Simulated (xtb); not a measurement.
# Geometry relaxation, with input and output: CH₅GeOS (part 1 of 2)

System: CH₅GeOS, multiplicity 2.
Method: GFN2-xTB (xtb 6.7.1).

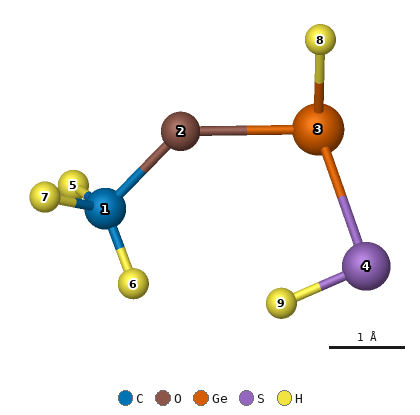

*The starting structure (ball-and-stick view, seen at a tilt; atoms are numbered from 1 in the order of the input). Sticks mark near contacts.*

Bond lengths as drawn: C–H 1.07 to 1.14 Å, C–O 1.53 Å, Ge–H 1.63 Å, Ge–O 1.87 Å, Ge–S 2.34 Å and H–S 1.25 Å.

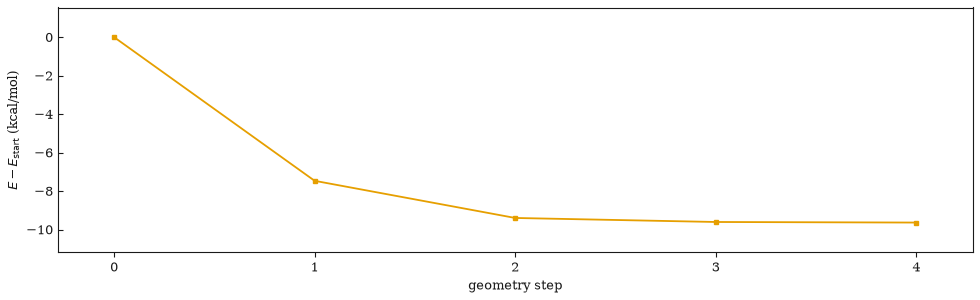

*Progress of the relaxation, step by step (steps are counted from 0).*

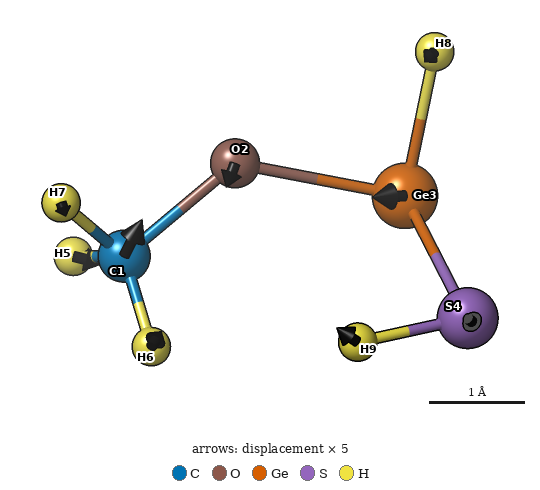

*The starting structure with the displacements as black arrows, magnified 5 times (ball-and-stick view, seen at a tilt). The two geometries are laid on each other by the best rigid fit.*

After 4 geometry steps the energy has fallen by 9.64 kcal/mol. The largest move after the best rigid fit is that of C1, 0.093 Å. Largest moves by element: C 0.093 Å, Ge 0.083 Å, H 0.066 Å, O 0.056 Å, S 0.054 Å. Distances before and after: C1–O2 1.525 → 1.400 Å, S4–H9 1.249 → 1.326 Å, O2–Ge3 1.869 → 1.804 Å, C1–H7 1.140 → 1.093 Å. Among the angles that change: H5–C1–H6 118.0° → 108.9°, O2–C1–H7 99.9° → 107.9°, C1–O2–Ge3 129.0° → 133.1°. (Atoms are counted from 1 in the order of the input.)

The input and output of the run follow.

Input (coord)
```
$coord
      0.878647058906      1.890633193166     -1.782824317756  c
      1.414384415237     -0.673328315465     -0.580108125738  o
     -0.845198906500     -3.265522332398      0.229167087133  ge
     -3.234228467775     -1.339929205927      3.420820025320  s
      1.193569917575      1.770711173297     -3.775105879165  h
     -0.874414072387      2.715895489051     -1.136367907782  h
      2.538091157985      3.020065806071     -1.000326524071  h
      1.463933034225     -4.534511219607      1.829179299593  h
     -2.530362178135      0.862848948504      2.945894055679  h
$end
```

Launched with:
```bash
xtb --opt sloppy --uhf 1 -- coord | tee xtb.out
```

Log
```
* xtb version 6.7.1
   ID    Z sym.   atoms
    1    6 c      1
    2    8 o      2
    3   32 ge     3
    4   16 s      4
    5    1 h      5-9

           -------------------------------------------------
          |                Calculation Setup                |
           -------------------------------------------------

          program call               : xtb --opt sloppy --uhf 1 -- coord
          coordinate file            : coord
          omp threads                :                     1

           -------------------------------------------------
          |                 G F N 2 - x T B                 |
           -------------------------------------------------

      * Hamiltonian:
        H0-scaling (s, p, d)           1.850000    2.230000    2.230000
        zeta-weighting                 0.500000
      * Dispersion:
        s8                             2.700000
        a1                             0.520000
        a2                             5.000000
        s9                             5.000000
      * Repulsion:
        kExp                           1.500000    1.000000
        rExp                           1.000000
      * Coulomb:
        alpha                          2.000000
        third order                    shell-resolved
        anisotropic                    true
        a3                             3.000000
        a5                             4.000000
        cn-shift                       1.200000
        cn-exp                         4.000000
        max-rad                        5.000000

          ...................................................
          :                      SETUP                      :
          :.................................................:
          :  # basis functions                  33          :
          :  # atomic orbitals                  31          :
          :  # shells                           15          :
          :  # electrons                        25          :
          :  max. iterations                   250          :
          :  Hamiltonian                  GFN2-xTB          :
          :  restarted?                      false          :
          :  GBSA solvation                  false          :
          :  PC potential                    false          :
          :  electronic temp.          300.0000000     K    :
          :  accuracy                    1.0000000          :
          :  -> integral cutoff          0.2500000E+02      :
          :  -> integral neglect         0.1000000E-07      :
          :  -> SCF convergence          0.1000000E-05 Eh   :
          :  -> wf. convergence          0.1000000E-03 e    :
          :  Broyden damping             0.4000000          :
          :  net charge                          0          :
          :  unpaired electrons                  1          :
          ...................................................

 iter      E             dE          RMSdq      gap      omega  full diag
   1    -13.6591385 -0.136591E+02  0.661E+00    3.99       0.0  T
   2    -13.6336702  0.254683E-01  0.105E+01    3.88       1.0  T
   3    -13.9087102 -0.275040E+00  0.675E+00    4.75       1.0  T
   4    -13.9874554 -0.787451E-01  0.330E+00    5.07       1.0  T
   5    -13.9881566 -0.701198E-03  0.209E+00    4.78       1.0  T
   6    -14.0044149 -0.162583E-01  0.563E-01    4.90       1.0  T
   7    -14.0045584 -0.143581E-03  0.455E-01    4.91       1.0  T
   8    -14.0046580 -0.995834E-04  0.295E-01    4.91       1.0  T
   9    -14.0047449 -0.868534E-04  0.549E-02    4.91       1.0  T
  10    -14.0047480 -0.311972E-05  0.338E-02    4.91       1.0  T
  11    -14.0047502 -0.218964E-05  0.842E-03    4.91       4.0  T
  12    -14.0047504 -0.159473E-06  0.173E-03    4.91      19.2  T
  13    -14.0047504 -0.281686E-08  0.672E-04    4.91      49.6  T
  14    -14.0047504 -0.369855E-09  0.474E-04    4.91      70.3  T

   *** convergence criteria satisfied after 14 iterations ***

         #    Occupation            Energy/Eh            Energy/eV
      -------------------------------------------------------------
         1        2.0000           -0.7133143             -19.4103
       ...           ...                  ...                  ...
         7        2.0000           -0.5189681             -14.1218
         8        2.0000           -0.4932162             -13.4211
         9        2.0000           -0.4437482             -12.0750
        10        2.0000           -0.4398430             -11.9687
        11        2.0000           -0.4240859             -11.5400
        12        2.0000           -0.3917486             -10.6600
        13        1.0000           -0.3680448             -10.0150 (HOMO)
        14                         -0.1876091              -5.1051 (LUMO)
        15                         -0.1743341              -4.7439
        16                         -0.1319885              -3.5916
        17                         -0.0930216              -2.5312
        18                         -0.0408615              -1.1119
       ...                                ...                  ...
        31                          0.8523882              23.1947
      -------------------------------------------------------------
                  HL-Gap            0.1804357 Eh            4.9099 eV
             Fermi-level           -0.3288618 Eh           -8.9488 eV

 SCC (total)                   0 d,  0 h,  0 min,  0.014 sec
 SCC setup                      ...        0 min,  0.000 sec (  0.929%)
 Dispersion                     ...        0 min,  0.000 sec (  0.380%)
 classical contributions        ...        0 min,  0.000 sec (  0.167%)
 integral evaluation            ...        0 min,  0.002 sec ( 11.596%)
 iterations                     ...        0 min,  0.008 sec ( 56.787%)
 molecular gradient             ...        0 min,  0.004 sec ( 26.805%)
 printout                       ...        0 min,  0.000 sec (  3.118%)

         :::::::::::::::::::::::::::::::::::::::::::::::::::::
         ::                     SUMMARY                     ::
         :::::::::::::::::::::::::::::::::::::::::::::::::::::
         :: total energy             -13.929181671028 Eh    ::
         :: gradient norm              0.112564903787 Eh/a0 ::
         :: HOMO-LUMO gap              4.909904183384 eV    ::
         ::.................................................::
         :: SCC energy               -14.004745452170 Eh    ::
         :: -> isotropic ES            0.016402684964 Eh    ::
         :: -> anisotropic ES          0.001744397878 Eh    ::
         :: -> anisotropic XC          0.004398466672 Eh    ::
         :: -> dispersion             -0.005244871869 Eh    ::
         :: repulsion energy           0.075563781142 Eh    ::
         :: add. restraining           0.000000000000 Eh    ::
         :: total charge              -0.000000000000 e     ::
         :::::::::::::::::::::::::::::::::::::::::::::::::::::

      -----------------------------------------------------------
     |                   =====================                   |
     |                        A N C O P T                        |
     |                   =====================                   |
     |               Approximate Normal Coordinate               |
     |                Rational Function Optimizer                |
      -----------------------------------------------------------
      -----------------------------------------------------------
     |                   =====================                   |
     |                        A N C O P T                        |
     |                   =====================                   |
     |               Approximate Normal Coordinate               |
     |                Rational Function Optimizer                |
      -----------------------------------------------------------

          ...................................................
          :                      SETUP                      :
          :.................................................:
          :   optimization level            sloppy          :
          :   max. optcycles                   200          :
          :   ANC micro-cycles                  20          :
          :   degrees of freedom                21          :
          :.................................................:
          :   RF solver                   davidson          :
          :   write xtbopt.log                true          :
          :   linear?                        false          :
          :   energy convergence         0.1000000E-03 Eh   :
          :   grad. convergence          0.6000000E-02 Eh/α :
          :   maxmium RF displ.          1.0000000          :
          :   Hlow (freq-cutoff)         0.1000000E-01      :
          :   Hmax (freq-cutoff)         5.0000000          :
          :   S6 in model hess.         20.0000000          :
          ...................................................

generating ANC from exact Hessian ...
Using Lindh-Hessian (1995)
 Shifting diagonal of input Hessian by    9.7403310494891295E-003
 Lowest  eigenvalues of input Hessian
    0.000000    0.000000    0.000000    0.000000    0.000000    0.000000
    0.010000    0.010937    0.011016    0.011528    0.014433    0.014612
    0.020101    0.025777    0.069801    0.090839    0.097376    0.117584
 Highest eigenvalues
    0.377745    0.620217    0.946402    1.120109    1.144403    1.218814

........................................................................
.............................. CYCLE    1 ..............................
........................................................................

 iter      E             dE          RMSdq      gap      omega  full diag
   1    -14.0047504 -0.140048E+02  0.145E-04    4.91       0.0  T
   2    -14.0047504  0.821565E-11  0.130E-04    4.91     255.5  T
   3    -14.0047504 -0.481268E-10  0.402E-05    4.91     828.3  T
     SCC iter.                  ...        0 min,  0.003 sec
     gradient                   ...        0 min,  0.004 sec
 * total energy  :   -13.9291817 Eh     change       -0.3109903E-09 Eh
   gradient norm :     0.1125639 Eh/α   predicted     0.0000000E+00 (-100.00%)
   displ. norm   :     0.2621160 α      lambda       -0.1760893E-01
   maximum displ.:     0.1176149 α      in ANC's #8, #16, #5, ...

........................................................................
.............................. CYCLE    2 ..............................
........................................................................

 iter      E             dE          RMSdq      gap      omega  full diag
   1    -14.0160307 -0.140160E+02  0.101E+00    4.74       0.0  T
   2    -14.0162473 -0.216607E-03  0.704E-01    4.74       1.0  T
   3    -14.0162089  0.383321E-04  0.188E-01    4.73       1.0  T
   4    -14.0162066  0.231875E-05  0.107E-01    4.74       1.0  T
   5    -14.0162725 -0.658609E-04  0.627E-02    4.74       1.0  T
   6    -14.0162772 -0.474915E-05  0.207E-02    4.74       1.6  T
   7    -14.0162774 -0.144692E-06  0.769E-03    4.74       4.3  T
   8    -14.0162774 -0.405946E-07  0.164E-03    4.74      20.3  T
   9    -14.0162774 -0.160517E-08  0.837E-04    4.74      39.8  T
  10    -14.0162774 -0.106393E-09  0.235E-04    4.74     141.9  T
     SCC iter.                  ...        0 min,  0.005 sec
     gradient                   ...        0 min,  0.004 sec
 * total energy  :   -13.9410832 Eh     change       -0.1190149E-01 Eh
   gradient norm :     0.0520292 Eh/α   predicted    -0.9409375E-02 ( -20.94%)
   displ. norm   :     0.2317360 α      lambda       -0.7031946E-02
   maximum displ.:     0.1337245 α      in ANC's #7, #16, #5, ...

........................................................................
.............................. CYCLE    3 ..............................
........................................................................

 iter      E             dE          RMSdq      gap      omega  full diag
   1    -14.0202817 -0.140203E+02  0.747E-01    4.73       0.0  T
   2    -14.0206164 -0.334648E-03  0.712E-01    4.75       1.0  T
   3    -14.0207034 -0.870609E-04  0.452E-01    4.75       1.0  T
   4    -14.0205307  0.172776E-03  0.180E-01    4.75       1.0  T
   5    -14.0207066 -0.175940E-03  0.571E-02    4.76       1.0  T
   6    -14.0207148 -0.820166E-05  0.154E-02    4.76       2.2  T
   7    -14.0207148 -0.637232E-08  0.742E-03    4.76       4.5  T
   8    -14.0207149 -0.431394E-07  0.215E-03    4.76      15.5  T
   9    -14.0207149 -0.153744E-08  0.795E-04    4.76      41.9  T
  10    -14.0207149 -0.730962E-09  0.180E-04    4.76     184.8  T
     SCC iter.                  ...        0 min,  0.006 sec
     gradient                   ...        0 min,  0.003 sec
 * total energy  :   -13.9441610 Eh     change       -0.3077877E-02 Eh
   gradient norm :     0.0157680 Eh/α   predicted    -0.3704783E-02 (  20.37%)
   displ. norm   :     0.1012829 α      lambda       -0.7506290E-03
   maximum displ.:     0.0634545 α      in ANC's #4, #6, #11, ...

........................................................................
.............................. CYCLE    4 ..............................
........................................................................
```

Cost: the xtb run behind this (9 atoms in its input) needed 0.16 s (wall time) on one thread of Intel Xeon at 2.5 GHz (Skylake/Cascade Lake). The host was shared, so the time is rough.
